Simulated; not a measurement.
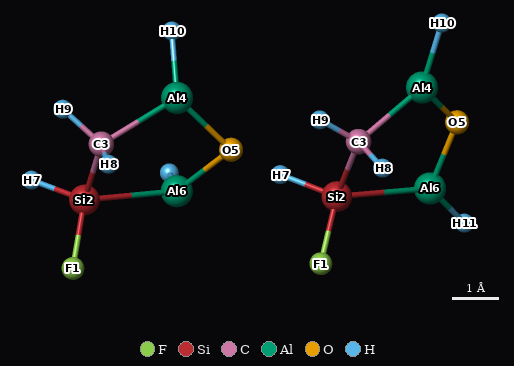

Two geometries of CH$_{5}$Al$_{2}$FOSi, drawn at one scale. One is the start of a relaxation, the other its converged end. A ball-and-stick model, seen from a free direction.

Method: RKS BHLYP-D4/def2-SVP. (no spin polarisation; force threshold 0.02 eV/Å; at most 50 steps)

Which one is relaxed?

Answer. The right one is the relaxed one. The run was meant to prepare an end point of a later path (hydrogen shift) calculation, from a guessed geometry; whether the relaxed structure still is that end point isn't judged here. Over 13 geometry steps the energy falls by 37.5 kcal/mol. Largest force component: 3.2 eV/Å at the start, 0.014 eV/Å at the end. H11 moves most after the best rigid fit: 1.39 Å. Largest moves by element: H 1.39 Å, O 1.08 Å, Al 0.39 Å, F 0.25 Å, Si 0.14 Å, C 0.08 Å. Some distances before and after: Al4–O5 1.882 → 1.710 Å, O5–Al6 1.828 → 1.713 Å, Si2–Al6 2.362 → 2.461 Å, C3–Al4 2.033 → 1.962 Å. Among the angles between lasting bonds that change: Si2–Al6–H11 114.9° → 140.1°, Al4–O5–Al6 99.7° → 122.0°, Al4–C3–H9 106.0° → 116.9°.

Cost: the BHLYP-D4/def2-SVP relaxation behind this (11 atoms in its input) took 2.2 min on 2 threads of AMD EPYC 7B13 (Zen 3), with a peak memory of 0.31 GiB. Command: `dft run input.yaml --threads 2 --pin off --max-ram 3072MiB --backend cpu --events-out ev --progress --plain --runs-dir out`. The host was shared with other jobs. The program was a development build.
